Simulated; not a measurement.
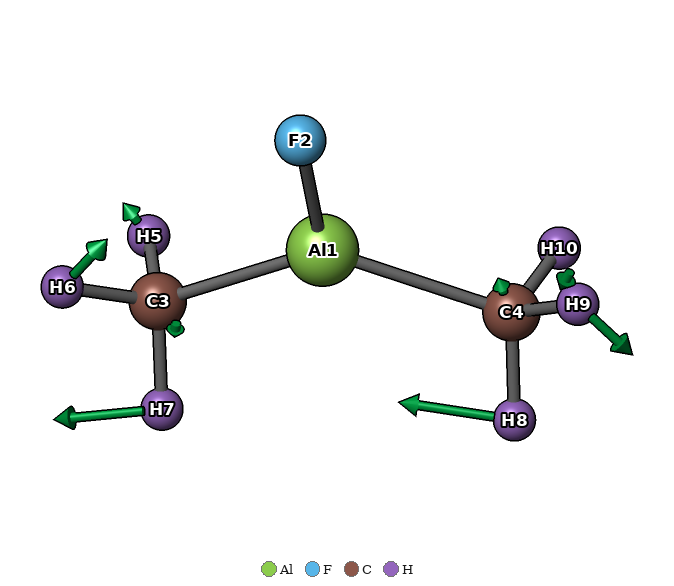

The arrows show one normal mode. Harmonic vibrations computed with RKS PBE0-D4/def2-TZVP at a stationary point of the same level. It is a saddle point of order 1.

Question: What kind of motion is it?

Answer: Mostly Al–C–H bending.

Question: At what wavenumber does it lie?

Answer: 625 cm⁻¹; it is mode 8 of 24 counted from the lowest.

Time and hardware: the PBE0-D4/def2-TZVP vibrational analysis behind this (10 atoms in its input) took 45 s on 8 threads of Arm Neoverse V1. The host was shared, so the time is rough. The program was a development build.
